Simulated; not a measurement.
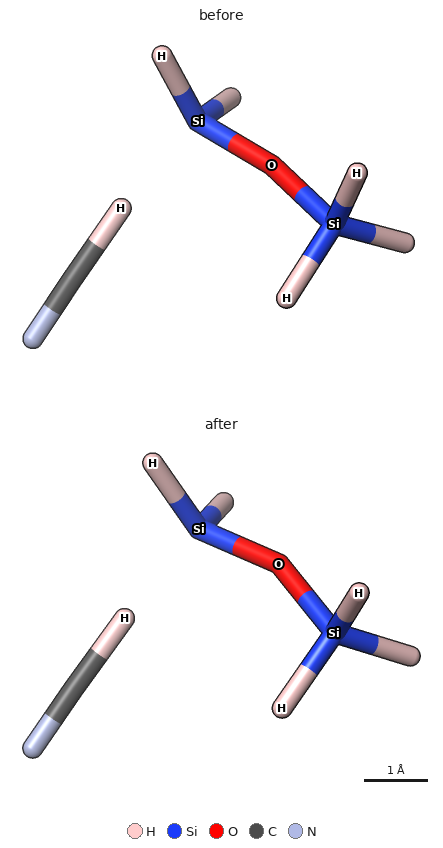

The structure of CH6NOSi2 (multiplicity 2) before (top) and after (bottom) a constrained relaxation, at one scale.

The picture is a stick view, seen at a tilt.

The reaction that was planned forms H1–C5 and breaks H1–Si2 (atoms numbered from 1 in input order).

These are results of UKS PBE0-D4/def2-SVP, not measurements. Set-up: held fixed: the distance between atoms 1 (H) and 5 (C), the distance between atoms 1 (H) and 2 (Si), counting from 1; force threshold 0.04 eV/Å; at most 150 steps.

**What changed between the two?**

The energy falls by 17.9 kJ/mol in 6 geometry steps. Largest force component left free by the constraints: 2.3 eV/Å at the start, 0.037 eV/Å at the end. An H atom moves most after the best rigid fit: 0.22 Å. By element the largest moves are H 0.22 Å, O 0.20 Å, N 0.08 Å, C 0.05 Å, Si 0.04 Å. Near-neighbour distances that change, for instance: O–Si 1.626 → 1.669 Å, H–Si 1.460 → 1.489 Å, O–Si 1.614 → 1.635 Å, C–N 1.142 → 1.160 Å. Among the angles between lasting bonds that change: Si–O–Si 168.9° → 156.5°, H–Si–H 118.0° → 113.0°, O–Si–H 107.6° → 111.5°.

Time and hardware: the PBE0-D4/def2-SVP run behind this (11 atoms in its input) needed 1.7 min (wall time) on 8 threads of Intel Xeon at 2.5 GHz. Command: `dft run in.yaml --threads 8 --pin off --events-out ev --progress --plain --max-ram 19148MiB`. The host was shared with other jobs. The program was a development build.
